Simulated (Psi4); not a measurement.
Stability calculation of PH2

The run: stability calculation of PH2, multiplicity 2. Method and program: PBE50/cc-pV(D+d)Z, UKS (Psi4 1.11).

The geometry comes from this level: GFN2-xTB.

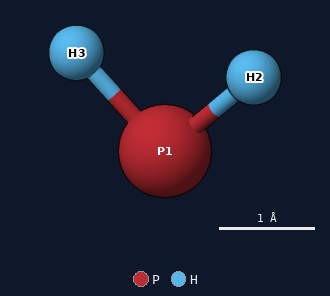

Figure 1. The input geometry (ball-and-stick view, seen at a tilt; atoms are numbered from 1 in the order of the input).

The input (job.py):
```python
import psi4

psi4.set_memory(1600000000)
psi4.set_num_threads(1)
psi4.set_output_file('h2p.out', False)

with open('h2p.xyz') as f:
    atoms = ''.join(f.readlines()[2:])
mol = psi4.geometry('0 2\n' + atoms + '')

psi4.set_options({
    'reference': 'uks',
    'scf_type': 'pk',
    'stability_analysis': 'follow',
})

energy_value, wavefunction = psi4.energy('pbe50/cc-pV(D+d)Z', molecule=mol, return_wfn=True)
print('E =', round(energy_value, 9))
```

File h2p.xyz:
```
3
H2P
P      0.514470    -0.302750     0.252680
H      0.111510     1.027360     0.172420
H     -0.625980    -0.724620    -0.425100
```

Hardware: 1 thread of AMD EPYC (Zen 5), 16 GiB of memory available, shared host.

Launch command:
```bash
python job.py
```

What the program printed:
```
Psi4 1.11 release
```

Standard output:
```
Traceback (most recent call last):
  [frames left out]
psi4.driver.p4util.exceptions.ValidationError: Stability analysis root following is only available for unrestricted Hartree--Fock, not present UKS
```

Outcome:

| quantity | value |
| --- | --- |
| outcome | refused by the program |

What went wrong:

The program refused the input: “psi4.driver.p4util.exceptions.ValidationError: Stability analysis root following is only available for unrestricted Hartree--Fock, not present UKS”

The Psi4 run behind this (3 atoms in its input) lasted 0.78 s of wall time on one thread of AMD EPYC 9R45 (Zen 5). The machine was shared, so the time is rough.
